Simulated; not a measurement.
**Na: geometry relaxation**

- system: Na (Fm-3m, 1 atom in the cell)
- method: DFT, PBEsol, PAW with the program's default frozen-core files, scalar-relativistic, no spin polarisation

The structure was built on a prototype by a generator; it need not be a known phase. It belongs to a series of runs on one base structure; here: cell relaxed at zero pressure. Figures and captions count atoms from 1; the log counts them from 0 in places.

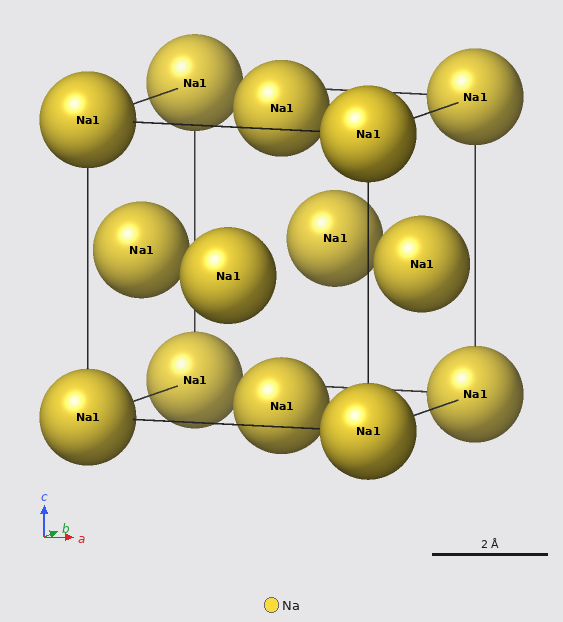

The input geometry (spheres-only view of the cell 4 times as large as that of the calculation, set on its symmetry axes, seen slightly off an axis; atoms are numbered from 1 in the order of the input). An atom can appear more than once, as a periodic image.

**Input file**
```yaml
crystal:
  lattice:
    - [0.0, 2.6266731586, 2.6266731586]
    - [2.6266731586, 0.0, 2.6266731586]
    - [2.6266731586, 2.6266731586, 0.0]
  atoms:
    - { symbol: Na, position: [0.0, 0.0, 0.0] }
kpoints:
  mp_grid: { grid: [13, 13, 13] }
scf:
  occupations: { method: fermi_dirac, width: 0.1 }
hamiltonian:
  xc: pbesol
  pseudopotentials: { kind: paw }
output:
  forces: true
  stress: true
relax:
  f_tol: 0.005
  max_steps: 40
  cell: {}
```

Command:
```bash
dft run input.yaml --threads 1 --pin off --max-ram 3584MiB --backend cpu --events-out ev --progress --plain --runs-dir out
```

**What the program printed**
```
Engine: dft, aarch64-unknown-linux-gnu
Pseudopotentials: kind: paw
Pseudopotential: Na, paw, valence charge 9, recommended cutoff 420 eV (normal), Na.paw
Functional definition: PBEsol
  exchange = pbesol_x
  correlation = pbesol_c
Crystal: 1 atoms, lattice volume = 36.245 Å³
Basis set: ecut = 420 eV, 725 PW (Γ), exchange–correlation on 50×50×50 points (8 copies of the dense FFT grid, shifted against one another)
Bands: 9, of which v1, the nominal top of the filled ones, is band 5 counted from 1 (4 counted from 0)
Symmetry: 48 space group operations
Space group: Fm-3m (ITA 225), of the structure as read, at distance tolerance 3.3e-5 Å
k-points: 84 of 2197
Non-local potential: Na, projectors of the file, l = 0: 3, l = 1: 2, l = 2: 1
PAW form: soft (Blöchl's): semilocal exchange-correlation on the pseudo side does not see the compensation charge
PAW frozen core: Na, regenerated for the run's functional, and the local potential with it (the file was generated under x = pbe(κ = 0.804, μ = 0.2195149727645171), c = pbe(β = 0.06672455060314922))
PAW one-centre angular grid: Na, 110 points (default); XC on 64 Gauss nodes
Initial density: superposition of atomic densities (neutral atoms: chi_scale 0, normalization atom), corrected by the library's trained network
Initial wavefunctions: pseudopotential atomic-orbital guess
Functional: x = pbesol(κ = 0.804, μ = 0.12345679012345678), c = pbesol(β = 0.046)
SCF iter   1: F=—  HF=-1475.876672 eV  |F-HF|=—  |Δ(HF+E_count)|=         —  Δρ=1.69e-3  dr2=4.65e-4  ethr=1.77e-3  ⟨swp⟩=5.0  Hψ=4804  notcnv=0
preconditioner: auto → none  [metal: Δε(μ)=0.121 eV  Ē_g=7.903 eV  σ=0.100 eV  W_gap=0.28  n_scr=8 (ndim 8)  ℏωp=6.2 eV  f_vac=0.000  D(μ)=0.55/eV (n_scr^D=0)  sad-step TF]
SCF iter   2: F=—  HF=-1475.876140 eV  |F-HF|=—  |Δ(HF+E_count)|=   5.32e-4  Δρ=5.57e-4  dr2=7.21e-5  ethr=5.16e-6  ⟨swp⟩=2.4  Hψ=1799  notcnv=0
SCF iter   3: F=—  HF=-1475.876125 eV  |F-HF|=—  |Δ(HF+E_count)|=   1.45e-5  Δρ=1.08e-4  dr2=3.53e-6  ethr=8.01e-7  ⟨swp⟩=2.1  Hψ=1095  notcnv=0
SCF iter   4: F=—  HF=-1475.876126 eV  |F-HF|=—  |Δ(HF+E_count)|=   1.13e-6  Δρ=6.38e-5  dr2=4.86e-7  ethr=3.93e-8  ⟨swp⟩=2.0  Hψ=1092  notcnv=0
iter 5 did not close the SCF: its close was put off for the readings that it lacked (scf_convergence_deferred on its scf_iter line)
SCF iter   5: F=-1475.876126 eV  HF=-1475.876126 eV  |F-HF|=6.54e-8  |Δ(HF+E_count)|=   4.53e-7  Δρ=1.78e-5  dr2=3.75e-8  ethr=5.40e-9  ⟨swp⟩=2.0  Hψ=1092  notcnv=0
SCF iter   6: F=-1475.876126 eV  HF=-1475.876126 eV  |F-HF|=8.50e-10  |Δ(HF+E_count)|=   3.84e-8  Δρ=2.01e-6  dr2=4.84e-10  ethr=4.17e-10  ⟨swp⟩=2.2  Hψ=2592  notcnv=0
SCF 1 converged in 6 iterations: F = -1475.876126 eV  dr2 = 4.84e-10
  greatest PAW one-centre occupation: 0.999 electrons in one spin orbital (limit 2), on the Na atom at site 0 (counted from 0), in its partial waves of l = 0
relax step   1: F+E_penalty+E_count = -1475.87612565 eV  Δ(F+E_penalty+E_count) = +0.000e0 eV  max|allowed force component| = 0.000e0 eV/Å  Δτ_max = 0.0000 Å  P = +0.048 GPa  Ω = 36.245 Å³  (6 SCF iters, dr2 threshold 1.00e-7 eV, accepted)
Initial density: handed on by an earlier stage of this run
Initial wavefunctions: pseudopotential atomic-orbital guess (no wavefunctions were taken with the density)
iter 1 solved again at ethr=2.88e-8 eV; its pass at ethr=3.10e-3 eV (dr2=2.59e-6 eV) is discarded
SCF iter   1: F=—  HF=-1475.876123 eV  |F-HF|=—  |Δ(HF+E_count)|=         —  Δρ=2.00e-6  dr2=4.79e-10  ethr=2.88e-8  ⟨swp⟩=3.7  Hψ=7037  notcnv=0
preconditioner: auto → none  [metal: Δε(μ)=0.121 eV  Ē_g=7.903 eV  σ=0.100 eV  W_gap=0.28  n_scr=8 (ndim 8)  ℏωp=6.2 eV  f_vac=0.000  D(μ)=0.55/eV (n_scr^D=0)]
SCF iter   2: F=—  HF=-1475.876126 eV  |F-HF|=—  |Δ(HF+E_count)|=   2.25e-6  Δρ=3.47e-7  dr2=2.44e-11  ethr=5.32e-12  ⟨swp⟩=2.3  Hψ=1213  notcnv=0
SCF iter   3: F=-1475.876126 eV  HF=-1475.876126 eV  |F-HF|=1.14e-12  |Δ(HF+E_count)|=  1.16e-11  Δρ=1.01e-7  dr2=3.27e-12  ethr=1.00e-12  ⟨swp⟩=4.5  Hψ=2325  notcnv=0
SCF 2 converged in 3 iterations: F = -1475.876126 eV  dr2 = 3.27e-12
relax step   2: F+E_penalty+E_count = -1475.87612565 eV  Δ(F+E_penalty+E_count) = -3.672e-10 eV  max|allowed force component| = 0.000e0 eV/Å  Δτ_max = 0.0000 Å  P = +0.048 GPa  Ω = 36.245 Å³  stress off target by 4.78e-2 GPa  SCF on the basis re-selected at this cell (its energy is not comparable with the rows above)  (3 SCF iters)
```

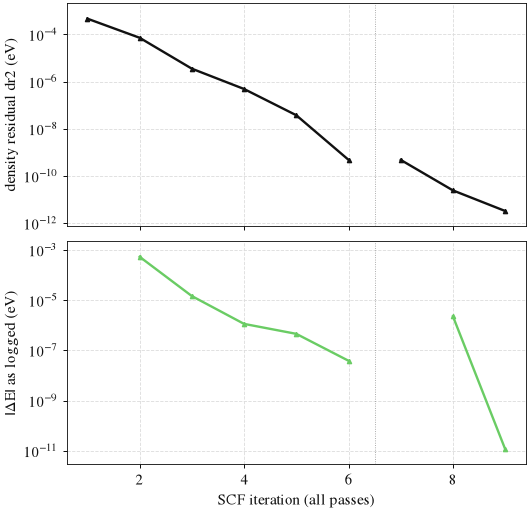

Convergence of the self-consistent field: density residual dr2 and size of the energy change against the SCF iteration. The dotted lines part the SCF passes of the relaxation: geometry steps, rejected trials and re-solves on a re-selected basis. The passes take 6 and 3 iterations.

```
basis re-selected at this cell: Δ(F+E_penalty+E_count) = -3.672e-10 eV, ΔP = +0.000 GPa vs the last step (what re-selecting the basis moved, of the pressure what is left beyond the Pulay correction that the steps carried, after the strain that the cell walked since its last selection, with what the two solves' SCF thresholds leave and, on support functions, any second-order correction that the steps lacked; it is no measure of the basis error at this ecutwfc). This SCF's stress stands 4.78e-2 GPa from its target on what of the cell is left free (relax.cell.stress_tol is 5.00e-2 GPa) and its largest allowed force component is 0.00e0 eV/Å (relax.f_tol is 5.00e-3 eV/Å): within both
SCF converged after 3 iterations
Free energy (F): -1475.876126 eV
Harris-Foulkes:  -1475.876126 eV  (|F-HF|=1.14e-12)
Internal energy: -1475.858756 eV  (E = F + TS)
E sigma→0 (E₀):  -1475.867441 eV
Entropy (-TS):   -0.017369 eV (-17.369 meV/atom)
Fermi energy:    1.819084 eV
--- Per-component energies (eV) ---
  E_band       = -239.094231
  E_kinetic    = 120.219429
  E_local      = -1436.387640  (includes V_loc(G=0)·N_el)
  E_nonlocal   = 115.874109
  E_hartree    = 524.476674
  E_xc         = -37.669309
  E_vxc        = -48.689983  (∫ρ·V_xc dr)
  E_paw        = -253.450974  (= ΣΔE_a)
  E_vpaw       = -39.063425  (= ΣTr[D̂ρ^β])
  E_aug_tail   = -0.000017  (compensation charges beyond the density's cutoff)
  E_ewald      = -508.975721
  E_core_change = 0.054694  (= ΣΔE_core)
  E_smearing   = -0.017369  (= −TS)
  E_closure    = -0.000000  (closes the sum)
  Σ components = -1475.876126   (vs F -1475.876126, Δ=0.00e0)
--- Forces (eV/Å), atoms counted from 1 ---
  atom   1  Na    -0.00000000     0.00000000     0.00000000
  max |Σ_I F_I| component: 4.21e-30 eV/Å
--- Stress (GPa, compression-positive) ---
        0.047763      -0.000000       0.000000
       -0.000000       0.047763       0.000000
        0.000000       0.000000       0.047763
  P = ⅓ Tr σ = 0.0478 GPa (0.478 kbar)
--- Relaxed structure (1 steps of the walk, 1 accepted, 1 SCFs on fresh bases) ---
  F+E_penalty+E_count = -1475.87612565 eV   max|allowed force component| = 0.000e0 eV/Å   (the final SCF, on the basis selected at the relaxed cell)
  cell:  # Å, volume = 36.2450 Å³
    - [0.0, 2.6266731586, 2.6266731586]
    - [2.6266731586, 0.0, 2.6266731586]
    - [2.6266731586, 2.6266731586, 0.0]
  atoms:
    - { symbol: Na, position: [0.0, 0.0, 0.0] }
```

**Trajectory as extended XYZ (Å, eV, eV/Å), 2 frames, from step=1 to step=2**
```
1
Lattice="0.0000 2.6267 2.6267 2.6267 0.0000 2.6267 2.6267 2.6267 0.0000" Properties=species:S:1:pos:R:3:forces:R:3 step=1 energy=-1475.87613 pressure_GPa=0.05
Na    0.0000    0.0000    0.0000    0.0000   0.0000   0.0000
1
Lattice="0.0000 2.6267 2.6267 2.6267 0.0000 2.6267 2.6267 2.6267 0.0000" Properties=species:S:1:pos:R:3:forces:R:3 step=2 energy=-1475.87613 pressure_GPa=0.05
Na    0.0000    0.0000    0.0000    0.0000   0.0000   0.0000
```

**Results in brief**

| quantity | value |
| --- | --- |
| outcome | converged |
| space group (tolerance 0.01 Å) | Fm-3m (225) |
| electrons treated | 9 |
| free energy | −1475.8761 eV |
| Fermi energy | 1.819 eV |
| pressure | 0.05 GPa |
| final volume | 36.25 Å³ |
| largest force (length of the vector) at the end | under 0.001 eV/Å |
| final cell | a = 3.715 Å, b = 3.715 Å, c = 3.715 Å, α = 60.00°, β = 60.00°, γ = 60.00° |
| hardware | 1 thread of Arm Neoverse V2, 112 GiB of memory available, shared host |
| wall time | 2.9 s |
| peak memory | 0.28 GiB |
